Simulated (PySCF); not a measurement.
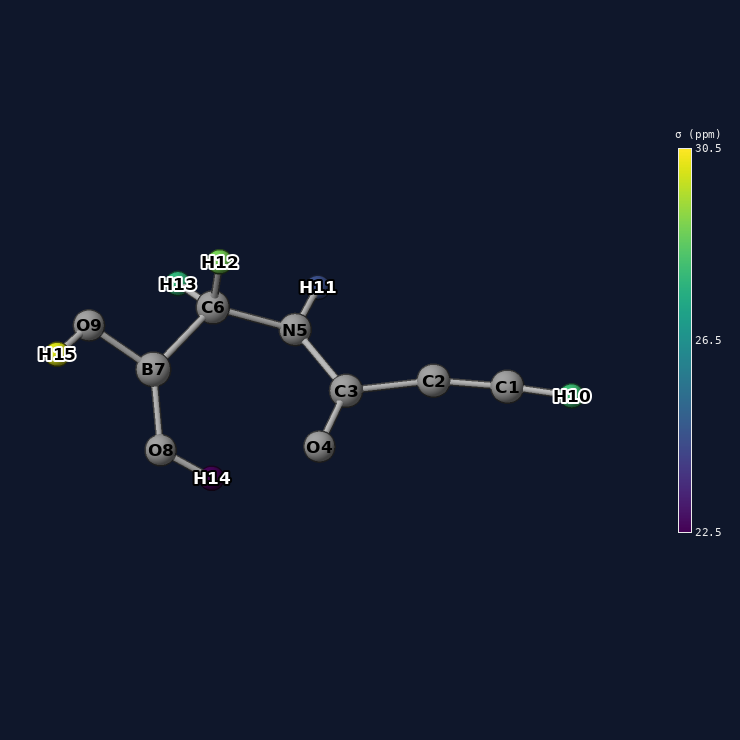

Atoms are coloured by their isotropic NMR shieldings (H only, the others grey). Geometry: a frame of a GFN2-xTB molecular-dynamics simulation, not a minimum. Properties computed with GIAO PBE0/pcSseg-1 NMR shielding, non-relativistic, gas phase (PySCF 2.14.0).

Q: Which H atom is the most shielded (lowest chemical shift)?

A: H15 (30.06 ppm).

Q: Which H atom is the least shielded (highest chemical shift)?

A: H14 (22.58 ppm).

Q: How wide is the range of H shifts?

A: 7.48 ppm.

Give the isotropic NMR shieldings of the H atoms atom by atom.

```
atom  σ (ppm)
 H10    27.98
 H11    24.46
 H12    28.83
 H13    27.77
 H14    22.58
 H15    30.06
```

Cost: the PBE0/pcSseg-1 NMR shielding run behind this (15 atoms in its input) took 1.7 min of wall time on one thread (processor not recorded).
